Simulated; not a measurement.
## Single-point calculation of TbC$_{2}$

TbC$_{2}$ (C2/m, 3 atoms in the cell), computed with DFT PBE, scalar-relativistic, plane waves, PAW.

The run did not end well. It belongs to a series of runs on one base structure; here: strain e5 = -0.01, atoms carried along. Figures and captions count atoms from 1; the log counts them from 0 in places.

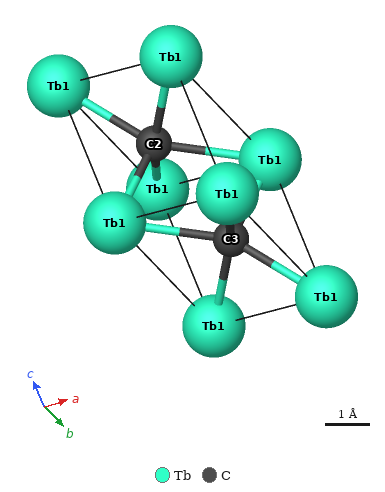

*The input geometry (ball-and-stick view of the reduced cell, seen at an oblique angle; atoms are numbered from 1 in the order of the input).*

Near neighbours in the crystal (not all of them lie inside the picture): Tb has 10 C at 2.46 to 2.69 Å; C has 1 C at 1.30 Å and 5 Tb at 2.46 to 2.69 Å.

Input file:
```yaml
crystal:
  lattice:
    - [-1.8590432346, 1.8434864995, 3.1205644548]
    - [1.8279297644, -1.8434864995, 3.1021295898]
    - [1.8590432346, 1.8434864995, -3.1205644548]
  atoms:
    - { symbol: Tb, position: [0.0, 0.0, 0.0], spin: 6.35 }
    - { symbol: C, position: [0.3954757984, 0.3954757984, 0.0] }
    - { symbol: C, position: [0.6045242016, 0.6045242016, 0.0] }
basis:
  ecutwfc: 420
  ecutrho_ratio: 4
kpoints:
  mp_grid: { grid: [12, 12, 12] }
hamiltonian:
  xc: pbe
scf:
  occupations: { method: gaussian, width: 0.05 }
output:
  forces: true
  stress: true
  eigenvalues: true
  populations: true
magnetization:
  spin_polarized: true
```

Hardware: 2 threads of Arm Neoverse V2, 24 GiB of memory available, shared host.

Run as:
```bash
dft run input.yaml --threads 2 --pin off --max-ram 2662MiB --backend cpu --events-out ev --progress --plain --runs-dir out
```

The program's output:
```
Warning: where this run starts from atoms, the 4f shell of Tb (site 0, from 0) starts with a moment of 5.55 μB, by Hund's first rule and in the place of the 6.35 μB that the deck gives it, the electrons of either spin spread evenly over its orbitals. The first iterations hold it so, then one of them chooses the order of the orbitals in the run's own bands; that SCF has its whole band count from the start. To start from spheres of the given moment, with no order chosen, type scf.initial_density.shell_occupations: []
Tb: projections on atomic orbitals take those of the free atom [Kr 4d10] 4f9 5s2 5p6 5d0 6s2, of charge +0.00 (hamiltonian.pseudopotentials.projection_atoms); the dataset's partial waves leave at most 4.5e-4 of an orbital's norm unspanned inside its sphere
Engine: dft, aarch64-unknown-linux-gnu
Pseudopotentials: kind: paw
Pseudopotential: Tb, paw, valence charge 19, recommended cutoff 420 eV (normal), Tb.paw
Pseudopotential: C, paw, valence charge 4, recommended cutoff 420 eV (normal), C.paw
Functional definition: PBE
  parameter kappa = 0.804
  parameter beta = 0.06672455060314922
  exchange = pbe_x(kappa = kappa, mu = beta*pi^2/3)
  correlation = pbe_c(beta = beta)
Crystal: 3 atoms, lattice volume = 42.294 Å³
Basis set: ecut = 420 eV, 827 PW (Γ), exchange–correlation on 60×60×60 points (8 copies of the dense FFT grid, shifted against one another)
Bands: 21, of which v1, the nominal top of the filled ones, is band 14 counted from 1 (13 counted from 0)
Symmetry: 4 space group operations
Space group: C2/m (ITA 12), of the structure as read, at distance tolerance 3.5e-5 Å
Magnetic group: BNS 12.58 (UNI 65), of the structure as read, at distance tolerance 3.5e-5 Å
k-points: 476 of 1728
Non-local potential: Tb, projectors of the file, l = 0: 3, l = 1: 2, l = 2: 2, l = 3: 3
Non-local potential: C, projectors of the file, l = 0: 2, l = 1: 2, l = 2: 1
PAW form: soft (Blöchl's): semilocal exchange-correlation on the pseudo side does not see the compensation charge
PAW one-centre angular grid: Tb, 590 points (default); XC on 64 Gauss nodes
PAW one-centre angular grid: C, 110 points (default); XC on 64 Gauss nodes
Initial density: superposition of atomic densities (chi_scale 0.1, normalization cell)
Initial wavefunctions: pseudopotential atomic-orbital guess
Functional: x = pbe(κ = 0.804, μ = 0.2195149727645171), c = pbe(β = 0.06672455060314922)
SCF iter   1: F=—  HF=-10452.213821 eV  |F-HF|=—  |Δ(HF+E_count)|=         —  Δρ=8.03e-2 (↑5.46e-2 ↓8.03e-2)  dr2=9.25e0  dr2_m=2.94e-1  M=5.651 μB ∫|m|=5.910 μB  β_m=0.30  ethr=3.10e-3  ⟨swp⟩=5.9  Hψ=94710  notcnv=0  defer=12
preconditioner: auto → Kerker (q_TF=auto, 2.532 Å⁻¹)  [metal: Δε(μ)=0.005 eV  Ē_g=12.308 eV  σ=0.050 eV  W_gap=0.06  n_scr=14 (ndim 8)  ℏωp=28.5 eV  f_vac=0.000  D(μ)=1.29/eV (n_scr^D=10)]
spin=Collinear: Kerker preconditioning applied to the charge; magnetization (m = ρ↑ − ρ↓) channel mixes plain (no charge-response kernel on spin).
SCF iter   2: F=—  HF=-10448.980701 eV  |F-HF|=—  |Δ(HF+E_count)|=    3.23e0  Δρ=5.45e-2 (↑3.90e-2 ↓5.45e-2)  dr2=4.36e0  dr2_m=1.88e-1  M=5.665 μB ∫|m|=5.911 μB  β_m=0.62  ethr=3.10e-3  ⟨swp⟩=3.3  Hψ=46881  notcnv=0  defer=1304
SCF iter   3: F=—  HF=-10447.079723 eV  |F-HF|=—  |Δ(HF+E_count)|=    1.90e0  Δρ=2.29e-2 (↑1.32e-2 ↓2.29e-2)  dr2=5.01e-1  dr2_m=1.16e-2  M=5.733 μB ∫|m|=6.008 μB  β_m=0.53  ethr=3.10e-3  ⟨swp⟩=3.6  Hψ=48075  notcnv=0  defer=1311
SCF iter   4: F=—  HF=-10446.123671 eV  |F-HF|=—  |Δ(HF+E_count)|=   9.56e-1  Δρ=7.98e-3 (↑6.73e-3 ↓7.98e-3)  dr2=5.50e-2  dr2_m=2.93e-3  M=5.735 μB ∫|m|=5.984 μB  β_m=0.77  ethr=1.86e-3  ⟨swp⟩=3.5  Hψ=50049  notcnv=0  defer=1670
SCF iter   5: F=—  HF=-10446.106524 eV  |F-HF|=—  |Δ(HF+E_count)|=   1.71e-2  Δρ=2.34e-3 (↑2.34e-3 ↓1.92e-3)  dr2=9.65e-3  dr2_m=9.52e-5  M=5.736 μB ∫|m|=5.988 μB  β_m=0.88  ethr=2.04e-4  ⟨swp⟩=2.7  Hψ=43600  notcnv=0  defer=1648
SCF iter   6: F=—  HF=-10446.107937 eV  |F-HF|=—  |Δ(HF+E_count)|=         —  Δρ=1.38e-2 (↑4.70e-4 ↓1.38e-2)  dr2=1.78e-2  dr2_m=1.86e-2  M=5.739 μB ∫|m|=5.974 μB  β_m=0.88  ethr=3.58e-5  ⟨swp⟩=2.2  Hψ=33506  notcnv=0  defer=1535
Mixer restart at iter 6: flushing history
iteration 6: the lowest order of the open f orbitals that was found in this iteration's bands is taken; no other order was found there
SCF iter   7: F=—  HF=-10446.180219 eV  |F-HF|=—  |Δ(HF+E_count)|=         —  Δρ=6.91e-3 (↑1.24e-3 ↓6.91e-3)  dr2=1.18e-2  dr2_m=6.00e-3  M=5.717 μB ∫|m|=5.930 μB  β_m=0.88  ethr=3.58e-5  ⟨swp⟩=3.0  Hψ=41180  notcnv=0  defer=1511
Mixer restart at iter 7: flushing history
SCF iter   8: F=—  HF=-10446.183595 eV  |F-HF|=—  |Δ(HF+E_count)|=         —  Δρ=1.48e-3 (↑1.45e-3 ↓1.48e-3)  dr2=1.53e-3  dr2_m=1.64e-4  M=5.728 μB ∫|m|=5.941 μB  β_m=0.88  ethr=3.58e-5  ⟨swp⟩=2.5  Hψ=42845  notcnv=0  defer=1584
Mixer restart at iter 8: flushing history
SCF iter   9: F=—  HF=-10446.186701 eV  |F-HF|=—  |Δ(HF+E_count)|=   3.11e-3  Δρ=1.67e-3 (↑1.56e-3 ↓1.67e-3)  dr2=3.52e-3  dr2_m=4.70e-5  M=5.730 μB ∫|m|=5.936 μB  β_m=0.68  ethr=5.67e-6  ⟨swp⟩=3.2  Hψ=46920  notcnv=0  defer=1664
SCF iter  10: F=—  HF=-10446.183363 eV  |F-HF|=—  |Δ(HF+E_count)|=   3.34e-3  Δρ=6.82e-4 (↑3.05e-4 ↓6.82e-4)  dr2=1.63e-4  dr2_m=3.33e-5  M=5.732 μB ∫|m|=5.942 μB  β_m=0.84  ethr=5.67e-6  ⟨swp⟩=3.0  Hψ=45477  notcnv=0  defer=1671
SCF iter  11: F=—  HF=-10446.183885 eV  |F-HF|=—  |Δ(HF+E_count)|=   5.22e-4  Δρ=3.28e-4 (↑6.75e-5 ↓3.28e-4)  dr2=4.62e-5  dr2_m=1.18e-5  M=5.736 μB ∫|m|=5.947 μB  β_m=0.92  ethr=6.05e-7  ⟨swp⟩=2.0  Hψ=36616  notcnv=0  defer=1669
SCF iter  12: F=—  HF=-10446.183919 eV  |F-HF|=—  |Δ(HF+E_count)|=   3.42e-5  Δρ=9.68e-5 (↑2.68e-5 ↓9.68e-5)  dr2=4.22e-6  dr2_m=9.63e-7  M=5.736 μB ∫|m|=5.949 μB  β_m=0.96  ethr=1.71e-7  ⟨swp⟩=2.0  Hψ=32897  notcnv=0  defer=1669
SCF iter  13: F=—  HF=-10446.183924 eV  |F-HF|=—  |Δ(HF+E_count)|=   5.39e-6  Δρ=2.55e-5 (↑9.02e-6 ↓2.55e-5)  dr2=1.83e-7  dr2_m=5.68e-8  M=5.737 μB ∫|m|=5.950 μB  β_m=0.98  ethr=1.56e-8  ⟨swp⟩=2.0  Hψ=33328  notcnv=0  defer=1670
SCF iter  14: F=—  HF=-10446.183925 eV  |F-HF|=—  |Δ(HF+E_count)|=   7.75e-7  Δρ=1.48e-5 (↑3.66e-6 ↓1.48e-5)  dr2=3.95e-8  dr2_m=2.38e-8  M=5.737 μB ∫|m|=5.950 μB  β_m=0.99  ethr=6.79e-10  ⟨swp⟩=2.0  Hψ=32715  notcnv=0  defer=1670
SCF iter  15: F=—  HF=-10446.183926 eV  |F-HF|=—  |Δ(HF+E_count)|=   4.59e-7  Δρ=6.79e-6 (↑3.00e-6 ↓6.79e-6)  dr2=1.53e-8  dr2_m=4.42e-9  M=5.737 μB ∫|m|=5.949 μB  β_m=0.99  ethr=1.46e-10  ⟨swp⟩=2.5  Hψ=35771  notcnv=0  defer=1670
SCF iter  16: F=—  HF=-10446.183926 eV  |F-HF|=—  |Δ(HF+E_count)|=   8.62e-8  Δρ=1.29e-5 (↑1.10e-6 ↓1.29e-5)  dr2=2.74e-8  dr2_m=1.60e-8  M=5.737 μB ∫|m|=5.949 μB  β_m=1.00  ethr=5.66e-11  ⟨swp⟩=7.6  Hψ=105607  notcnv=0
SCF iter  17: F=-10446.183926 eV  HF=-10446.183926 eV  |F-HF|=1.78e-8  |Δ(HF+E_count)|=   8.51e-8  Δρ=1.00e-5 (↑8.34e-7 ↓1.00e-5)  dr2=3.32e-8  dr2_m=8.95e-9  M=5.737 μB ∫|m|=5.950 μB  ethr=5.66e-11  ⟨swp⟩=4.6  Hψ=71413  notcnv=0
SCF 1 converged in 17 iterations: F = -10446.183926 eV  dr2 = 3.32e-8
```

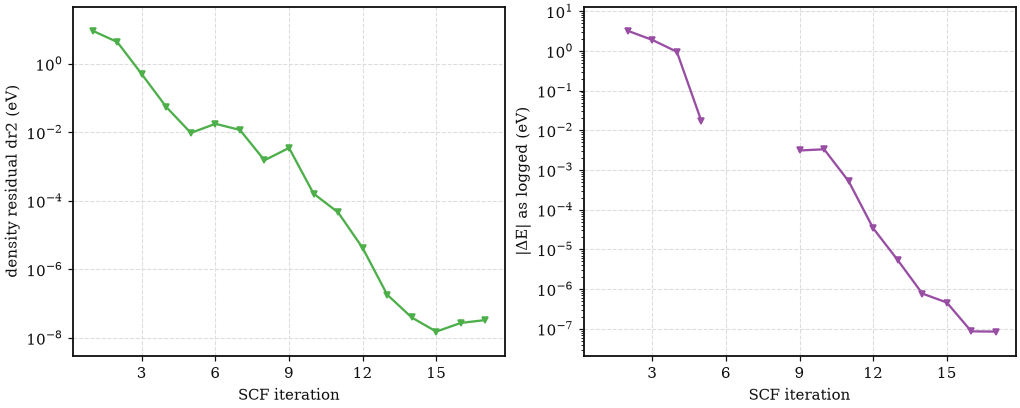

*Convergence of the self-consistent field: density residual dr2 and size of the energy change against the SCF iteration.*

The run ended after 17 iterations.

```
  greatest PAW one-centre occupation: 0.995 electrons in one spin orbital (limit 2), on the Tb atom at site 0 (counted from 0), in its partial waves of l = 0
```

What the run reported:

| quantity | value |
| --- | --- |
| outcome | stopped at the time limit |
| space group (tolerance 0.01 Å) | C2/m (12) |
| wall time | 61 s (CPU time 2 min) |
| peak memory | 0.77 GiB |

The run was cut off by its time limit, so the output is incomplete. Warnings of the run: an open shell starts evenly filled, which can trap a high state.
